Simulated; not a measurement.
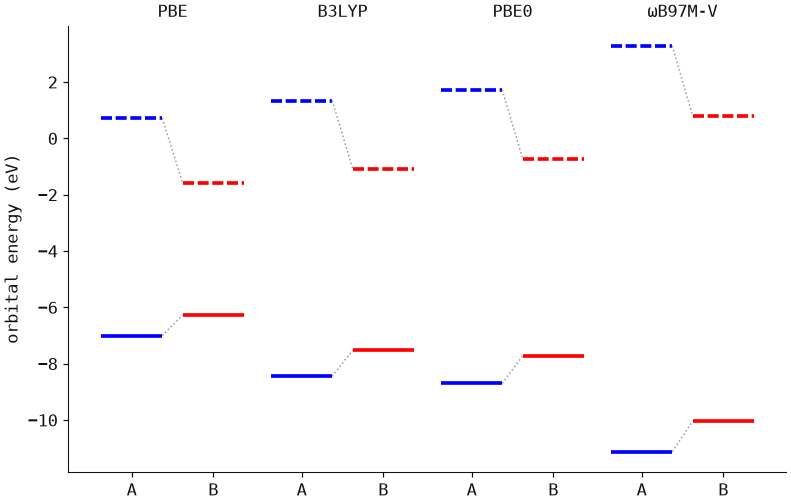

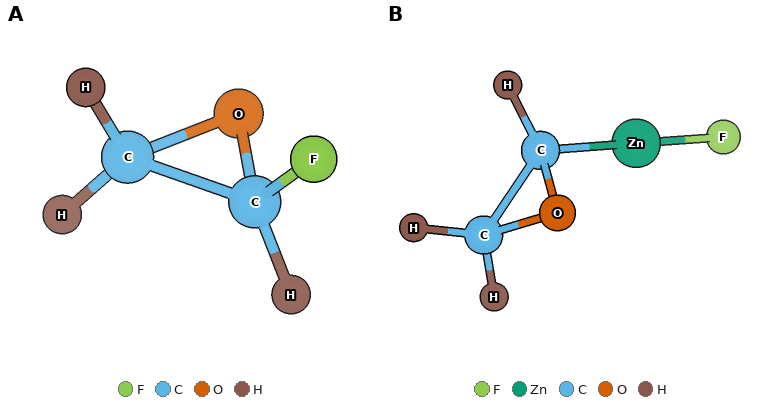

One change: A, C₂H₃FO (SMILES F[C@H]1CO1), becomes B, C₂H₃FOZn (SMILES [F][Zn][C@H]1CO1). F on C is replaced by ZnF (bound through Zn). HOMO (solid) and LUMO (dashed) computed in def2-TZVPP at PBE0-D4/def2-TZVP geometries, both minima by their frequencies, gas phase. Empty levels above zero depend strongly on the basis.

> What does the change do to HOMO and LUMO?

PBE: the HOMO rises by 0.74 eV, the LUMO falls by 2.30 eV, and the separation goes from 7.72 to 4.69 eV. B3LYP: the HOMO rises by 0.93 eV, the LUMO falls by 2.41 eV, and the separation goes from 9.79 to 6.45 eV. PBE0: the HOMO rises by 0.98 eV, the LUMO falls by 2.44 eV, and the separation goes from 10.42 to 7.00 eV. ωB97M-V: the HOMO rises by 1.08 eV, the LUMO falls by 2.48 eV, and the separation goes from 14.40 to 10.85 eV.

> Do the functionals agree on the effect?

They agree on the direction for both levels; the HOMO shift lies between 0.74 and 1.08 eV and the LUMO shift between −2.48 and −2.30 eV, while the separations themselves differ by up to 6.7 eV between functionals.

Known limits of this run: one conformer of each flexible molecule.
